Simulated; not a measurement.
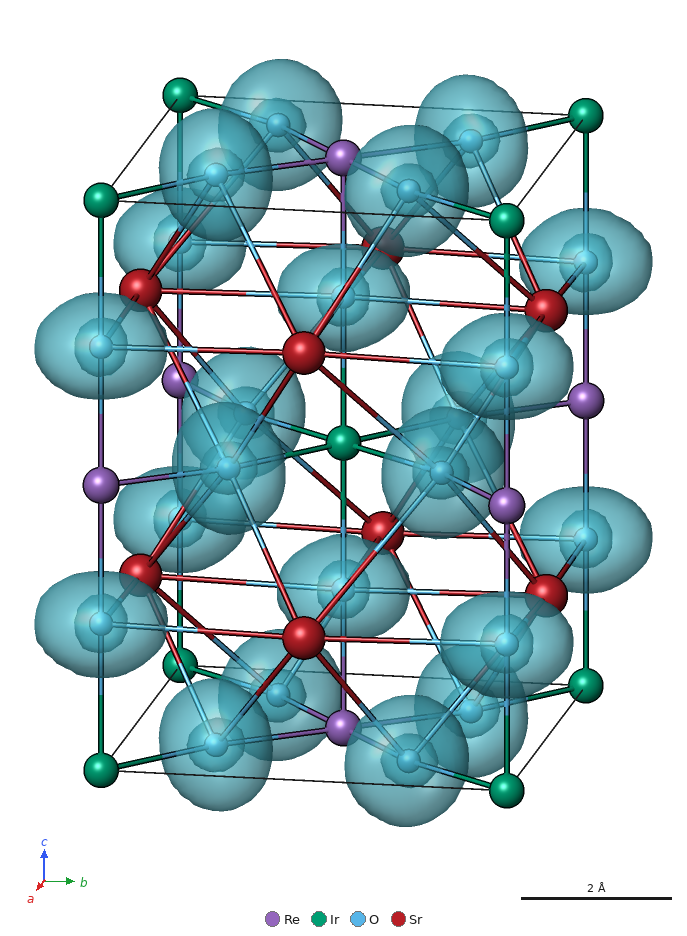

*Sr₂ReIrO₆. Isosurface of the electron localisation function at 0.7 (cyan), seen slightly off an axis. Core shells are left out. Sticks mark near contacts.*

Space group I4/m; built by placing these elements on a known structure type; not relaxed (largest force 1.0 eV/Å); computed pressure about 4 GPa in this cell; computed without spin polarisation.

These are results of an electronic-structure code, DFT, PAW plane waves, PBEsol, not measurements.

In a PAW calculation such maps are meaningful between the atoms, not at the nuclei.

```xyz
20
Lattice="0.0000 5.5320 0.0000 5.5320 0.0000 0.0000 0.0000 0.0000 -7.8990" Properties=species:S:1:pos:R:3 pbc="T T T"
Re    0.0000    0.0000   -3.9495
Re    2.7660    2.7660    0.0000
Ir    0.0000    0.0000    0.0000
Ir    2.7660    2.7660   -3.9495
O     1.5827    1.2596    0.0000
O     4.3487    4.0256   -3.9495
O     1.5064    4.3487   -3.9495
O     4.2723    1.5827    0.0000
O     1.1833    1.5064   -3.9495
O     3.9493    4.2723    0.0000
O     4.0256    1.1833   -3.9495
O     1.2596    3.9493    0.0000
O     0.0000    0.0000   -5.8682
O     2.7660    2.7660   -1.9187
O     0.0000    0.0000   -2.0308
O     2.7660    2.7660   -5.9803
Sr    0.0000    2.7660   -5.9242
Sr    2.7660    0.0000   -1.9747
Sr    2.7660    0.0000   -5.9242
Sr    0.0000    2.7660   -1.9747
```

Q: Describe the localisation domains.

A: The ELF exceeds this value in twelve regions wrapped around O (the valence shell of each), counted in one cell of 20 atoms. Regions shared between cells count once.

Values along some short contacts:
Re–O (1.92 Å): the ELF peaks at about 0.80 in the valence shell of O, 0.6 Å from its nucleus, and drops to about 0.20 between the two atoms (no shared electron pair shows on this line). Ir–O (2.02 Å): the ELF peaks at about 0.80 in the valence shell of O, 0.6 Å from its nucleus, and is about 0.15 at the midpoint (no localised pair shows between them).

The run behind this (10 atoms in its input) took 1.8 min (wall time) on one thread (processor not recorded). The program was a development build.
